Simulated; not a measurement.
AlH2O2F and related structures: several calculations on one system

**1. Relaxation**

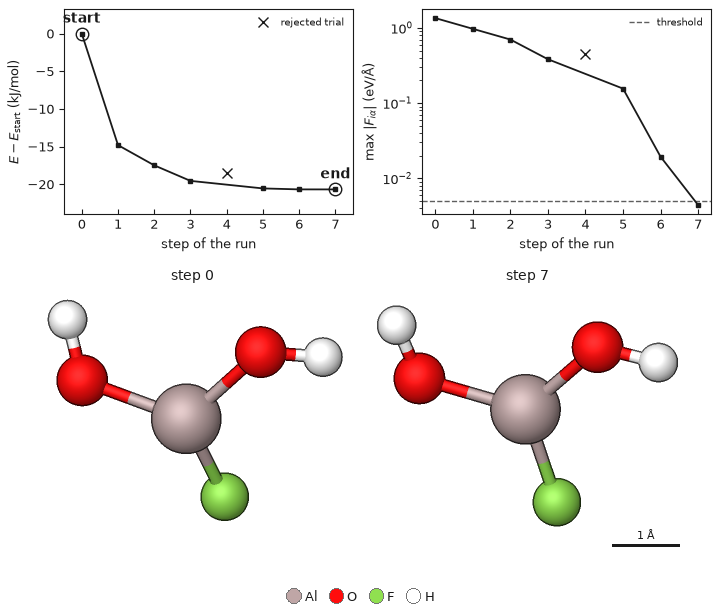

First and last geometry of a relaxation of AlH₂O₂F, with the history of the run. Style: ball-and-stick. Shown at a tilt.

It is one of the separated products of a reaction.

All numbers below come from an electronic-structure code, RKS PBE0-D4/def2-TZVP. (force threshold 0.005 eV/Å; at most 200 steps)

Question: Did the run converge, and what did it change?

Answer: It converged. The energy falls by 20.7 kJ/mol in 6 accepted moves (7 points after the start). The largest force component goes from 1.3 to 0.0044 eV/Å. The line search rejected the trial step at point 4 of the run, counted from 0. The atom that moves furthest after the best rigid fit is the Al atom (0.26 Å). By element the largest moves are Al 0.26 Å, H 0.21 Å, O 0.14 Å, F 0.14 Å. Near-neighbour distances that change, for instance: Al–O 1.703 → 1.680 Å, Al–F 1.664 → 1.642 Å. Bond angles that change, for instance: O–Al–F 118.0° → 120.9°. Among other motions, groups turn about Al–O by about 25°.

**2. Relaxation**

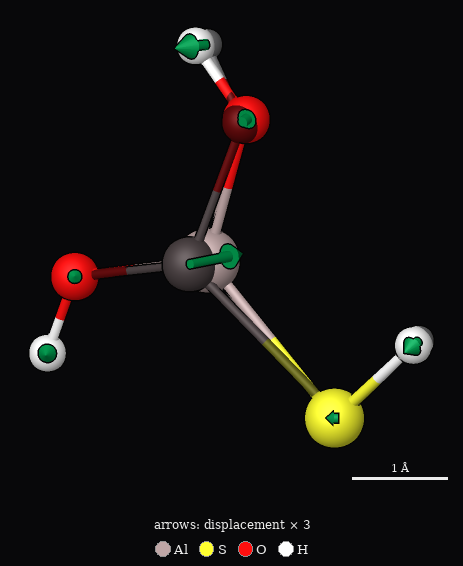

A relaxation of AlH3SO2. The starting structure is drawn faded, the final one solid; green arrows show the displacements, magnified 3 times. The two geometries are superimposed by the best rigid fit.

Style: ball-and-stick. Shown at a tilt.

Theory: RKS PBE0-D4/def2-TZVP. (force threshold 0.005 eV/Å; at most 200 steps)

Which element moves most?

Aluminium: up to 0.29 Å, against 0.16 Å for hydrogen.

What did the optimiser do to the structure, and how much energy did it gain?

The energy falls by 23.5 kJ/mol in 5 geometry steps. Largest force component: 1.3 eV/Å at the start, 0.0023 eV/Å at the end. The atom that moves furthest after the best rigid fit is the Al atom (0.29 Å). Largest moves by element: Al 0.29 Å, H 0.16 Å, O 0.09 Å, S 0.05 Å. Among the contacts that change: Al–S 2.283 → 2.173 Å. Bond angles that change, for instance: S–Al–O 112.8° → 118.0°, S–Al–O 119.2° → 121.8°. Cost: 13 s on 4 threads of Arm Neoverse V1, on a shared host.

**3. Reaction**

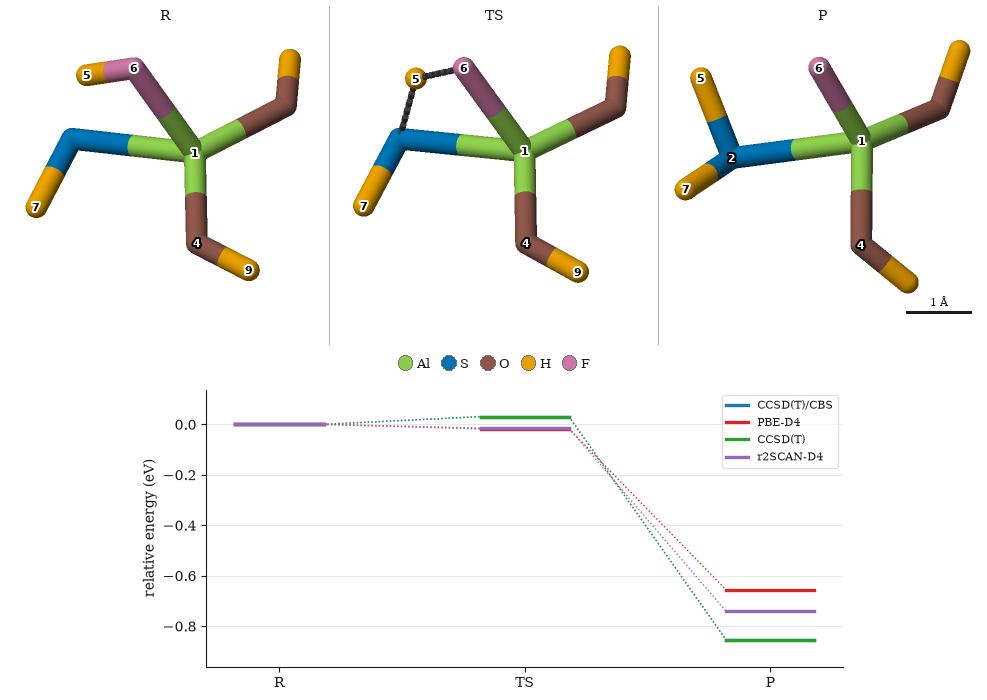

A reaction step of AlH4SO2F, with its energy diagram. A stick model, seen at a tilt. Dashed sticks mark bonds that form or break.

Stationary points at PBE0-D4/def2-TZVP, single-point energies with CCSD(T)/CBS, PBE-D4, CCSD(T), r2SCAN-D4 (def2-TZVPP where no basis is named). The energies are electronic, without zero-point or thermal terms, and both ends are the minima reached downhill from the saddle, with any fragments still in contact. CCSD(T)/CBS stands for a frozen-core estimate: MP2 correlation extrapolated from def2-TZVPP and def2-QZVPP, CCSD(T) minus MP2 from the smaller set.

> Describe the step and its energetics.

From R over the saddle to P, a bond forms: H–S (1.94 → 1.80 → 1.34 Å). A bond breaks: F–H (1.01 → 1.07 → 2.95 Å). Bonds that stay but change much: Al–F (1.96 → 1.90 → 1.66 Å). The saddle has one imaginary mode, 218i cm⁻¹. With CCSD(T)/CBS the barrier is 0.03 eV from R and 0.88 eV from P, and P lies 0.85 eV below R.

```csv
level,barrier from R (eV),barrier from P (eV),P less R (eV)
CCSD(T)/CBS,0.03,0.88,−0.85
PBE-D4,−0.02,0.64,−0.66
CCSD(T),0.03,0.88,−0.85
r2SCAN-D4,−0.01,0.73,−0.74
```

Against CCSD(T)/CBS, CCSD(T) comes closest on the barrier from R (+0.00 eV) and PBE-D4 misses most (−0.05 eV).

**4. Path**

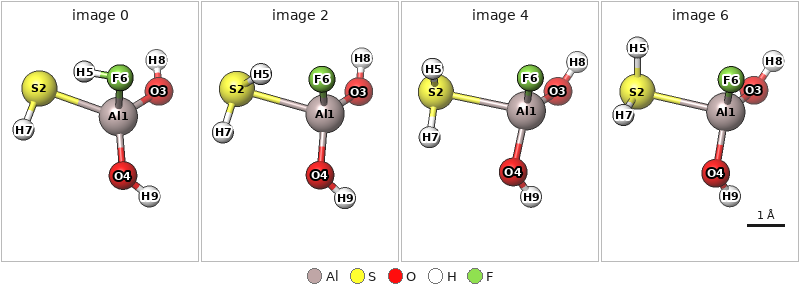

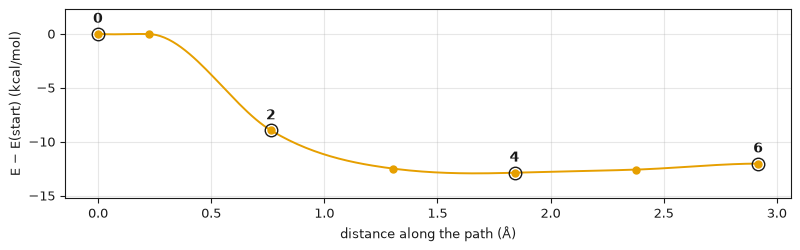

A search for the minimum-energy path of AlH$_{4}$SO$_{2}$F by the nudged elastic band. Images are numbered from 0 (start) to 6 (end). The picture is a ball-and-stick view, seen at a tilt.

Level of theory: RKS PBE0-D4/def2-SVP.

Input
```yaml
crystal:
  periodic: [false, false, false]
  atoms:
    - {symbol: Al, position_ang: [-0.241056, -0.193654, -0.203740]}
    - {symbol: S, position_ang: [1.830541, 0.764302, -0.153866]}
    - {symbol: O, position_ang: [-0.394733, -1.800823, -0.697206]}
    - {symbol: O, position_ang: [-1.477050, 0.931184, -0.453718]}
    - {symbol: H, position_ang: [0.937478, 0.256741, 1.489153]}
    - {symbol: F, position_ang: [0.069746, -0.200005, 1.734017]}
    - {symbol: H, position_ang: [1.303904, 2.001618, -0.173372]}
    - {symbol: H, position_ang: [0.293599, -2.460669, -0.707305]}
    - {symbol: H, position_ang: [-2.322331, 0.701305, -0.833864]}
basis:
  gaussian: {orbitals: def2-SVP}
hamiltonian: {xc: pbe0, dispersion: d4}
neb:
  images: 5
  climbing: true
  max_iterations: 40
  initial_path: idpp
  final_atoms:
    - {symbol: Al, position_ang: [-0.525261, -0.354753, 0.106306]}
    - {symbol: S, position_ang: [1.545668, 1.020212, -0.187714]}
    - {symbol: O, position_ang: [-0.207964, -1.742449, -0.827000]}
    - {symbol: O, position_ang: [-1.566368, 0.844730, -0.509123]}
    - {symbol: H, position_ang: [2.213593, 0.552611, 0.881580]}
    - {symbol: F, position_ang: [-0.407521, -0.481246, 1.760939]}
    - {symbol: H, position_ang: [1.024536, 2.049111, 0.502968]}
    - {symbol: H, position_ang: [0.006384, -2.583669, -0.429352]}
    - {symbol: H, position_ang: [-2.082969, 0.695451, -1.298504]}
```

Command:
```bash
dft run in.yaml --threads 4 --pin off --events-out ev --progress --plain --max-ram 9574MiB
```

> What happens along the path, and what is the barrier?

A hydrogen atom shifts from one atom to another. Breaking: H5–F6 (1.01 → 2.95 Å). Forming: S2–H5 (1.94 → 1.34 Å). There is no barrier: the inner images dip to −12.9 kcal/mol relative to the start, below both ends (the end lies at −12.0 kcal/mol), so the ends aren't minima along this motion. The band converged in 9 iterations. The largest component of the band force went from 3.3 to 0.045 eV/Å. The largest force component is 0.20 eV/Å at the start and 0.35 eV/Å at the end; unless such forces sit on atoms held in place, that end is no minimum, and the barrier measured from it can be far off.
